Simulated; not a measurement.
Single-point calculation, with input and output: LaB$_{6}$ (charge +1)

- system: LaB$_{6}$, charge +1
- method: RKS RPBE-d4/def2-mTZVP

The geometry comes from this level: B3LYP-D4/def2-SVP.

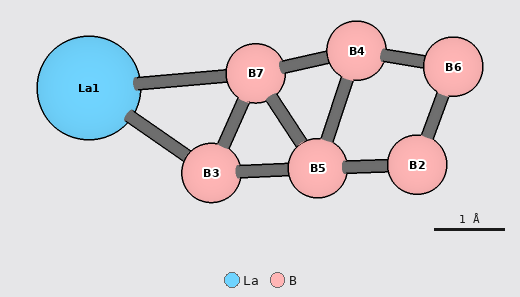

Fig. 1: The structure as given in the input (ball-and-stick view, seen at a tilt; atoms are numbered from 1 in the order of the input). Sticks mark near contacts. Bond lengths as drawn: B–B 1.52 to 1.80 Å and B–La 2.32 to 2.66 Å.

Input file
```yaml
crystal:
  periodic: [true, true, true]
  atoms:
    - {symbol: La, position_ang: [-3.119463, 1.091021, 0.711802]}
    - {symbol: B, position_ang: [1.611959, -0.810896, -0.908877]}
    - {symbol: B, position_ang: [-1.519649, 0.070138, -0.626709]}
    - {symbol: B, position_ang: [1.035653, 0.068632, 0.697432]}
    - {symbol: B, position_ang: [0.099973, -0.380239, -0.767377]}
    - {symbol: B, position_ang: [2.445388, -0.437181, 0.300893]}
    - {symbol: B, position_ang: [-0.553861, 0.398535, 0.592836]}
basis:
  gaussian: {orbitals: def2-mTZVP}
total_charge: 1
hamiltonian: {xc: {name: RPBE}, dispersion: d4}
output: {forces: true}
```

Launch command:
```bash
dft run in.yaml --threads 4 --pin off --events-out ev --progress --plain --max-ram 4787MiB
```

The program's output
```
Error: YAML parse error: error: line 2 column 3: crystal: missing field `lattice` (a structure is typed as `lattice` and `atoms`, a molecule's as `atoms` in Å alone, or read from a run's directory, `checkpoint`)
 --> <input>:2:3
  |
1 | crystal:
2 |   periodic: [true, true, true]
  |   ^ crystal: missing field `lattice` (a structure is typed as `lattice` and `atoms`, a molecule's as `atoms` in Å alone, or read from a run's directory, `checkpoint`)
3 |   atoms:
4 |     - {symbol: La, position_ang: [-3.119463, 1.091021, 0.711802]}
  |
```

What the run reported

```json
{"quantity": "outcome", "value": "refused by the program"}
{"quantity": "hardware", "value": "4 threads of Intel Xeon @ 2.50GHz, 180 GiB of memory available, shared host"}
```

Diagnosis

A setting was made wrong on purpose: periodic. The program refused the input: “YAML parse error: error: line 2 column 3: crystal: missing field `lattice` (a structure is typed as `lattice` and `atoms`, a molecule's as `atoms` in Å alone, or read from a run's directory, `checkpoint`) --> <input>:2:3 | 1 | crystal: 2 | periodic: [true, true, true] | ^ crystal: missing field `lattice` (a structure …”

Timing: the run behind this (7 atoms in its input) lasted 0.05 s of wall time on 4 threads of Intel Xeon at 2.5 GHz. The machine was shared with other jobs. The program was a development build.
